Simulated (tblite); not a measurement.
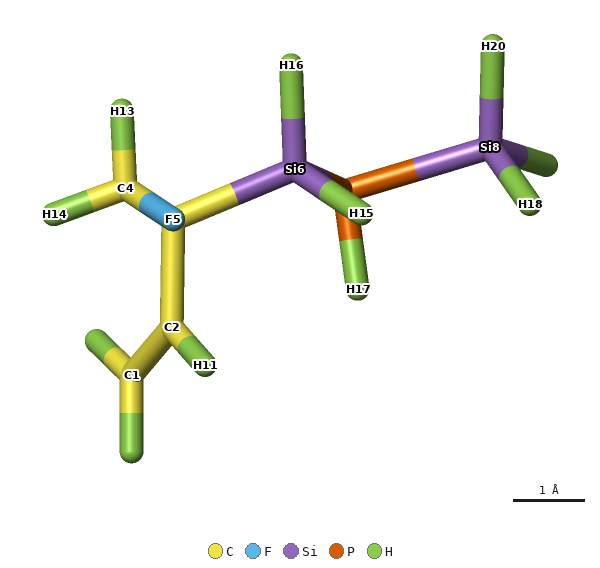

The structure as given in the input (stick view, seen at a tilt; atoms are numbered from 1 in the order of the input).

## C₄H₁₂FPSi₂: geometry relaxation (part 1 of 2)

- system: C₄H₁₂FPSi₂
- method: GFN2-xTB geometry optimisation, gas phase (tblite 0.8.0)

It belongs to a series of runs on one base structure; here: C-C bond made double.

### Input
```
{"job": {"kind": "relax", "xc": "GFN2-xTB", "basis": "xTB"}, "charge": 0, "multiplicity": 1}
C     -2.401100     1.378300    -0.892800
C     -1.907400     0.208600    -0.511400
C     -1.070400     0.001600     0.762900
C     -1.766300    -1.004500     1.672600
F     -1.845800    -2.224500     1.071100
Si     0.723200    -0.469200     0.400200
P      1.771800     1.270500    -0.513500
Si     3.587900     0.143500    -1.071100
H     -2.243100     2.290500    -0.324900
H     -3.004400     1.455300    -1.796200
H     -2.107200    -0.682000    -1.109900
H     -1.042300     0.950600     1.313300
H     -1.223300    -1.150200     2.629600
H     -2.782000    -0.700200     1.924300
H      0.796100    -1.617600    -0.520700
H      1.417700    -0.785900     1.689200
H      1.124300     1.243800    -1.762000
H      3.207100    -1.039300    -1.902500
H      4.456700     1.034200    -1.867300
H      4.303300    -0.292800     0.155100
```

The first line tells a small driver script what to run in tblite; the rest is the geometry in Å.

Run on 1 CPU thread, shared host.

Launched with:
```bash
OMP_NUM_THREADS=1 python <driver script> task.json out
```

### The program's output
```
step      E/eV     max force
  0    -690.03933    1.250
  1    -690.09424    0.417
  2    -690.11697    0.277
  3    -690.12617    0.288
  4    -690.13858    0.307
  5    -690.14802    0.233
  6    -690.15397    0.156
  7    -690.15705    0.129
  8    -690.15974    0.142
  9    -690.16163    0.104
 10    -690.16341    0.094
 11    -690.16551    0.150
 12    -690.16822    0.170
 13    -690.17114    0.138
 14    -690.17347    0.104
 15    -690.17495    0.087
 16    -690.17609    0.088
 17    -690.17735    0.096
 18    -690.17867    0.093
 19    -690.17980    0.077
 20    -690.18062    0.068
 21    -690.18125    0.063
 22    -690.18185    0.061
 23    -690.18249    0.069
 24    -690.18318    0.071
 25    -690.18389    0.068
 26    -690.18464    0.072
 27    -690.18543    0.081
 28    -690.18623    0.076
 29    -690.18696    0.056
 30    -690.18753    0.050
 31    -690.18799    0.051
 32    -690.18846    0.054
 33    -690.18905    0.062
 34    -690.18974    0.058
 35    -690.19039    0.070
 36    -690.19096    0.074
 37    -690.19151    0.060
 38    -690.19211    0.081
 39    -690.19279    0.076
 40    -690.19345    0.054
 41    -690.19399    0.054
 42    -690.19441    0.049
 43    -690.19476    0.045
 44    -690.19512    0.049
 45    -690.19552    0.056
 46    -690.19596    0.045
 47    -690.19636    0.042
 48    -690.19669    0.039
 49    -690.19698    0.052
 50    -690.19734    0.055
 51    -690.19781    0.055
 52    -690.19834    0.050
 53    -690.19876    0.040
 54    -690.19906    0.041
 55    -690.19937    0.053
 56    -690.19970    0.056
 57    -690.20007    0.043
 58    -690.20046    0.052
 59    -690.20081    0.063
 60    -690.20114    0.056
 61    -690.20144    0.037
 62    -690.20162    0.028
 63    -690.20176    0.033
 64    -690.20194    0.043
 65    -690.20217    0.039
 66    -690.20246    0.044
 67    -690.20278    0.044
 68    -690.20311    0.037
 69    -690.20345    0.045
 70    -690.20380    0.045
 71    -690.20414    0.043
 72    -690.20448    0.040
 73    -690.20479    0.040
 74    -690.20509    0.050
 75    -690.20543    0.054
 76    -690.20582    0.045
 77    -690.20621    0.043
 78    -690.20652    0.036
 79    -690.20675    0.031
 80    -690.20693    0.030
 81    -690.20708    0.030
 82    -690.20720    0.022
 83    -690.20730    0.023
 84    -690.20741    0.028
 85    -690.20755    0.036
 86    -690.20772    0.029
 87    -690.20789    0.034
 88    -690.20802    0.026
 89    -690.20810    0.021
 90    -690.20816    0.020
 91    -690.20821    0.016
 92    -690.20826    0.019
 93    -690.20831    0.020
 94    -690.20839    0.021
 95    -690.20846    0.015
 96    -690.20851    0.016
 97    -690.20855    0.013
 98    -690.20858    0.015
 99    -690.20862    0.013
100    -690.20864    0.010
101    -690.20866    0.010
```

### Trajectory as extended XYZ (Å, eV, eV/Å), 11 of the 102 frames kept, from step=0 to step=101
```
20
Properties=species:S:1:pos:R:3:forces:R:3 step=0 energy=-690.03933
C    -2.4011    1.3783   -0.8928   -0.0230  -0.2070  -0.0200
C    -1.9074    0.2086   -0.5114    0.3860   0.0590   0.5780
C    -1.0704    0.0016    0.7629   -1.0440   0.4310  -0.5350
C    -1.7663   -1.0045    1.6726    0.3950   0.1610   0.4310
F    -1.8458   -2.2245    1.0711   -0.0040  -0.3000  -0.0830
Si    0.7232   -0.4692    0.4002    0.4870  -0.4570  -0.0130
P     1.7718    1.2705   -0.5135   -0.3760   0.3280  -0.1360
Si    3.5879    0.1435   -1.0711    0.4280  -0.4040  -0.3550
H    -2.2431    2.2905   -0.3249   -0.0210  -0.2470  -0.1790
H    -3.0044    1.4553   -1.7962    0.2410   0.0720   0.3200
H    -2.1072   -0.6820   -1.1099    0.1670   0.1960   0.3170
H    -1.0423    0.9506    1.3133   -0.1220  -0.0180  -0.0740
H    -1.2233   -1.1502    2.6296   -0.0130   0.0410  -0.4230
H    -2.7820   -0.7002    1.9243   -0.2570   0.0700  -0.1410
H     0.7961   -1.6176   -0.5207   -0.0920  -0.0220   0.1990
H     1.4177   -0.7859    1.6892   -0.2330   0.0950  -0.4200
H     1.1243    1.2438   -1.7620    0.2710  -0.1030   0.4440
H     3.2071   -1.0393   -1.9025    0.2340   0.3300   0.2820
H     4.4567    1.0342   -1.8673   -0.1600  -0.1490   0.1400
H     4.3033   -0.2928    0.1551   -0.2650   0.1250  -0.3330
20
Properties=species:S:1:pos:R:3:forces:R:3 step=10 energy=-690.16341
C    -2.3931    1.3731   -0.8845    0.0100  -0.0260  -0.0290
C    -1.8985    0.2154   -0.4852   -0.0050   0.0050   0.0440
C    -1.1013    0.0320    0.7626    0.0600  -0.0230   0.0290
C    -1.7647   -0.9968    1.6685   -0.0100   0.0100  -0.0140
F    -1.8282   -2.2321    1.0681    0.0820   0.0390  -0.0120
Si    0.7067   -0.4827    0.3704   -0.0520   0.0110   0.0270
P     1.7690    1.2807   -0.4851    0.0590  -0.0720  -0.0130
Si    3.5937    0.1517   -1.1025    0.0360  -0.0010   0.0070
H    -2.2338    2.2827   -0.3238   -0.0070  -0.0710  -0.0540
H    -2.9739    1.4572   -1.7874    0.0200   0.0460  -0.0100
H    -2.0692   -0.6943   -1.0492   -0.0160   0.0820   0.0030
H    -1.0804    0.9758    1.3179   -0.0050  -0.0250  -0.0070
H    -1.1981   -1.1303    2.5950   -0.0270  -0.0020   0.0090
H    -2.7989   -0.7133    1.8949   -0.0090  -0.0180   0.0260
H     0.7521   -1.6713   -0.4857   -0.0870  -0.0240   0.0210
H     1.3814   -0.7819    1.6379   -0.0010  -0.0330   0.0430
H     1.1555    1.2188   -1.7168   -0.0330   0.0350  -0.0420
H     3.2553   -1.0364   -1.8940    0.0420   0.0450  -0.0070
H     4.4568    1.0420   -1.8792   -0.0480  -0.0040   0.0070
H     4.2645   -0.2795    0.1243   -0.0090   0.0280  -0.0260
20
Properties=species:S:1:pos:R:3:forces:R:3 step=20 energy=-690.18062
C    -2.3786    1.3799   -0.8961    0.0350   0.0020  -0.0260
C    -1.8988    0.2248   -0.4730    0.0030   0.0210   0.0300
C    -1.1105    0.0509    0.7823    0.0060  -0.0230   0.0000
C    -1.7626   -0.9955    1.6746    0.0230   0.0050  -0.0020
F    -1.7532   -2.2263    1.0605   -0.0190   0.0100   0.0160
Si    0.6834   -0.5029    0.3845   -0.0290   0.0100  -0.0100
P     1.7699    1.2385   -0.4866    0.0240  -0.0190   0.0070
Si    3.6114    0.1516   -1.1196   -0.0350   0.0220   0.0050
H    -2.2207    2.2926   -0.3445    0.0080   0.0040  -0.0060
H    -2.9373    1.4660   -1.8118   -0.0110   0.0020  -0.0210
H    -2.0692   -0.6861   -1.0337   -0.0050   0.0370   0.0170
H    -1.0895    0.9970    1.3324   -0.0200  -0.0590   0.0040
H    -1.2083   -1.1207    2.6101   -0.0490   0.0430   0.0180
H    -2.8126   -0.7557    1.8832    0.0360  -0.0370  -0.0050
H     0.6329   -1.7125   -0.4421    0.0180   0.0090  -0.0120
H     1.3577   -0.8167    1.6517    0.0000  -0.0020  -0.0080
H     1.1483    1.2359   -1.7177   -0.0150  -0.0370   0.0090
H     3.3214   -1.0330   -1.9304    0.0100  -0.0060   0.0010
H     4.4353    1.0765   -1.8956   -0.0040   0.0130   0.0120
H     4.2759   -0.2535    0.1176    0.0240   0.0040  -0.0300
20
Properties=species:S:1:pos:R:3:forces:R:3 step=30 energy=-690.18753
C    -2.3533    1.3985   -0.9105    0.0140  -0.0080   0.0030
C    -1.9006    0.2410   -0.4639   -0.0190  -0.0040   0.0310
C    -1.1227    0.0482    0.7955   -0.0100  -0.0100   0.0020
C    -1.7727   -1.0032    1.6831    0.0090   0.0150   0.0090
F    -1.7126   -2.2451    1.0952   -0.0170   0.0170   0.0160
Si    0.6676   -0.5158    0.3900    0.0080  -0.0080   0.0100
P     1.7631    1.2183   -0.4825   -0.0020  -0.0450  -0.0220
Si    3.6150    0.1572   -1.1333   -0.0270   0.0300   0.0090
H    -2.1928    2.3213   -0.3778    0.0340  -0.0040   0.0240
H    -2.9053    1.4723   -1.8320    0.0080   0.0100  -0.0150
H    -2.0865   -0.6669   -1.0242    0.0020  -0.0080   0.0250
H    -1.1005    0.9816    1.3658    0.0000   0.0010  -0.0500
H    -1.2433   -1.0884    2.6376   -0.0260  -0.0020  -0.0030
H    -2.8333   -0.7915    1.8640    0.0120  -0.0200  -0.0310
H     0.6069   -1.7179   -0.4487    0.0160   0.0260   0.0070
H     1.3470   -0.8387    1.6516   -0.0070  -0.0120  -0.0040
H     1.1252    1.1937   -1.7059    0.0160  -0.0020   0.0030
H     3.3594   -1.0331   -1.9479   -0.0120   0.0190  -0.0020
H     4.4130    1.1170   -1.8920    0.0000   0.0150  -0.0370
H     4.3210   -0.2380    0.0820    0.0020  -0.0090   0.0260
20
Properties=species:S:1:pos:R:3:forces:R:3 step=40 energy=-690.19345
C    -2.3098    1.4066   -0.9163    0.0080  -0.0080   0.0000
C    -1.9049    0.2377   -0.4534   -0.0290  -0.0060   0.0090
C    -1.1337    0.0410    0.8082    0.0160  -0.0140  -0.0190
C    -1.7934   -1.0058    1.6944   -0.0050   0.0250   0.0030
F    -1.6791   -2.2592    1.1369    0.0010   0.0380   0.0300
Si    0.6554   -0.5343    0.4023    0.0520  -0.0120  -0.0110
P     1.7503    1.1986   -0.4816   -0.0390  -0.0260  -0.0030
Si    3.6227    0.1827   -1.1420   -0.0430   0.0040  -0.0080
H    -2.1157    2.3261   -0.3881    0.0410  -0.0080  -0.0020
H    -2.8517    1.4962   -1.8425   -0.0010  -0.0040   0.0010
H    -2.1254   -0.6736   -0.9944    0.0080   0.0010  -0.0140
H    -1.1038    0.9836    1.3624    0.0020  -0.0410   0.0180
H    -1.3080   -1.0553    2.6744    0.0000  -0.0160  -0.0240
H    -2.8661   -0.8211    1.8224   -0.0020   0.0070  -0.0140
H     0.6068   -1.7186   -0.4630   -0.0130   0.0220   0.0340
H     1.3313   -0.8781    1.6614   -0.0170   0.0060  -0.0260
H     1.1190    1.1434   -1.7078    0.0120   0.0180   0.0200
H     3.3750   -1.0023   -1.9647   -0.0090  -0.0170  -0.0100
H     4.3770    1.1614   -1.9228    0.0130   0.0090   0.0070
H     4.3489   -0.2186    0.0600    0.0050   0.0230   0.0090
20
Properties=species:S:1:pos:R:3:forces:R:3 step=50 energy=-690.19734
C    -2.2605    1.4089   -0.9235    0.0210   0.0100  -0.0080
C    -1.9048    0.2295   -0.4480   -0.0070   0.0050  -0.0110
C    -1.1366    0.0258    0.8137    0.0440  -0.0040  -0.0190
C    -1.8101   -1.0074    1.7013   -0.0120   0.0080  -0.0060
F    -1.6603   -2.2735    1.1831   -0.0080   0.0130   0.0100
Si    0.6486   -0.5553    0.4087    0.0480  -0.0130  -0.0230
P     1.7299    1.1858   -0.4780   -0.0370  -0.0100   0.0300
Si    3.6091    0.2025   -1.1565    0.0370   0.0010  -0.0010
H    -2.0092    2.3202   -0.4050   -0.0080   0.0120  -0.0170
H    -2.8079    1.5148   -1.8450    0.0190   0.0020   0.0060
H    -2.1591   -0.6789   -0.9788   -0.0090  -0.0050   0.0110
H    -1.0951    0.9661    1.3699   -0.0110   0.0020  -0.0030
H    -1.3605   -1.0253    2.6983    0.0020  -0.0170   0.0010
H    -2.8881   -0.8294    1.7795   -0.0240  -0.0200   0.0300
H     0.5898   -1.7351   -0.4588    0.0000  -0.0060   0.0090
H     1.3191   -0.9075    1.6666    0.0060   0.0120  -0.0160
H     1.1040    1.1282   -1.7049   -0.0300   0.0160   0.0010
H     3.3773   -0.9855   -1.9816   -0.0020   0.0020   0.0130
H     4.3470    1.1981   -1.9338   -0.0130  -0.0040  -0.0060
H     4.3621   -0.1713    0.0389   -0.0160  -0.0050   0.0000
```

Cost: the GFN2-xTB geometry optimisation behind this (20 atoms in its input) needed 1 s on one thread of Arm Neoverse V1, with a peak memory of 0.18 GiB. The machine was shared with other jobs, which can slow a run.
